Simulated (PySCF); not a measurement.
Atomic calculation for Sc⁺

System: Sc⁺, configuration 1s2 2s2 2p6 3s2 3p6 3d1 4s1, multiplicity 3.
Method: unrestricted LDA, STO-3G, non-relativistic, point nucleus (PySCF).

### What the run reported

- outcome: converged
- total energy: −750.544787 hartree
- kinetic energy: 748.433948 hartree
- ⟨S²⟩: 2.000
- ⟨L²⟩: 6.00
- SCF iterations: 4
- hardware: 1 thread of Arm Neoverse V1, 23 GiB of memory available, shared host

### What is odd here

The input is odd on purpose: minimal basis. The program ran to the end. Its numbers are those of this setting; this run alone doesn't show how far the oddity moves them.

### Input
```python
from pyscf import gto, scf, dft, mp, cc
import basis_set_exchange as bse
mol = gto.M(atom="Sc 0 0 0", charge=1, spin=2, symmetry="D2h",
            basis=gto.basis.parse(bse.get_basis("STO-3G", elements=["Sc"], fmt="nwchem", header=False)))
mf = dft.UKS(mol, xc="LDA,VWN")
mf.irrep_nelec = {'Ag': (4, 3), 'B1g': (1, 0), 'B1u': (2, 2), 'B2u': (2, 2), 'B3u': (2, 2)}
mf.kernel()
```

The script is an equivalent of what the driver set up; the driver started from orbitals of its own, so the log can be shorter than this script's would be, and it computed the properties (radii, ⟨L²⟩, response) afterwards. It held the occupations shell by shell, which the script's counts by irreducible representation don't always enforce.

Launched within a batch (the task file carries these settings):
```bash
OMP_NUM_THREADS=1 python <driver script> TASK.json OUT
```

### Log (extracts)
```
damping factor = 0
level_shift factor = 0
DIIS = <class 'pyscf.scf.diis.CDIIS'>
diis_start_cycle = 1
diis_space = 10
diis_damp = 0
SCF conv_tol = 1e-09
SCF conv_tol_grad = None
number electrons alpha = 11  beta = 9
XC functionals = LDA,VWN
    P. A. M. Dirac.,  Math. Proc. Cambridge Philos. Soc. 26, 376 (1930)
    F. Bloch.,  Z. Phys. 57, 545 (1929)
    S. H. Vosko, L. Wilk, and M. Nusair.,  Can. J. Phys. 58, 1200 (1980)
cycle= 1 E= -750.544784185376  delta_E= -0.00124  |g|= 0.00248  |ddm|= 0.0341
cycle= 2 E= -750.544786497421  delta_E= -2.31e-06  |g|= 0.000421  |ddm|= 0.00291
cycle= 3 E= -750.54478658918  delta_E= -9.18e-08  |g|= 1.81e-05  |ddm|= 0.000487
cycle= 4 E= -750.544786589368  delta_E= -1.88e-10  |g|= 2.39e-07  |ddm|= 2.39e-05
converged SCF energy = -750.544786589368  <S^2> = 2.0002091  2S+1 = 3.0001394
```

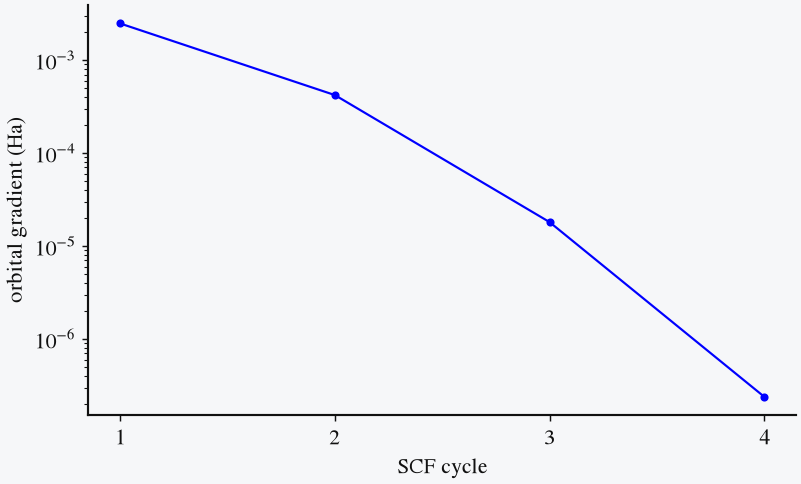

**Figure 1.** Convergence: orbital gradient against the SCF cycle. The residual falls at every step. It goes from 0.0025 to 2.4×10⁻⁷ in 4 steps.

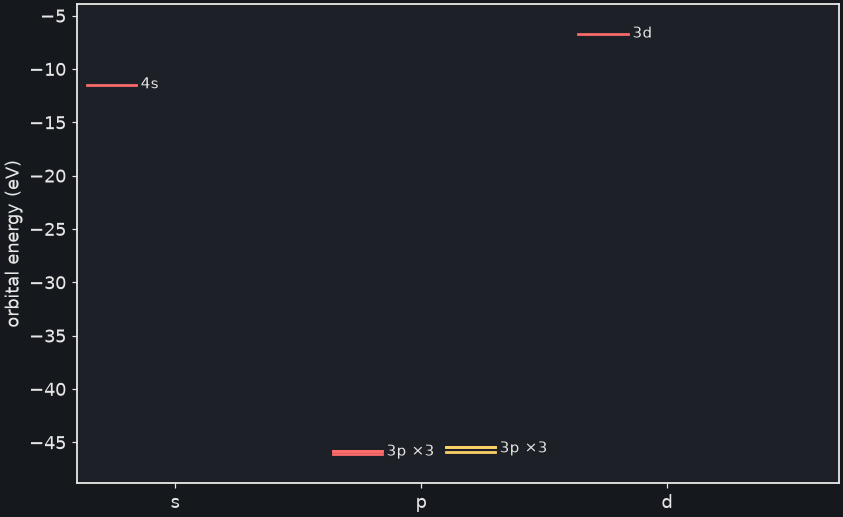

**Figure 2.** Orbital energies of the mean field, from the top down to −46.1 eV, by angular momentum, α spin at the left of each column and β at the right; ×n counts the orbitals under one label. Empty levels that the record names by l alone aren't drawn. The highest filled orbital is 3d α at −6.71 eV, the lowest empty one s β at −9.82 eV.

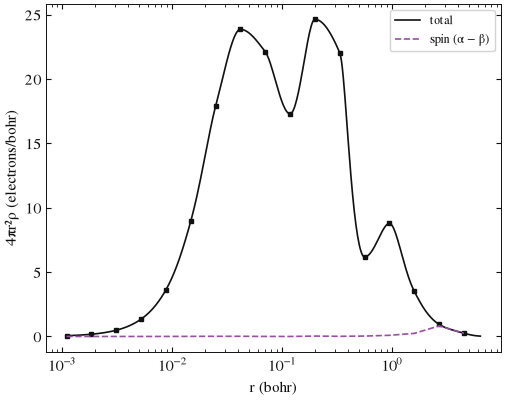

**Figure 3.** Spherically averaged radial density 4πr²ρ of the mean field and its spin part; markers are the stored points, which are sparse, and the line is a monotone interpolation between them. The largest stored value is 24.6 electrons/bohr at r = 0.20 bohr. Root-mean-square radii of the shells: 2p 0.345, 2s 0.372, 3s 1.19, 3p 1.25, 4s 3.11, 3d 3.40 bohr.

Cost: the PySCF run behind this took 0.1 s of wall time on one thread of Arm Neoverse V1. The machine was shared with other jobs, which can slow a run. Work shared with other runs, such as the integrals, isn't counted.
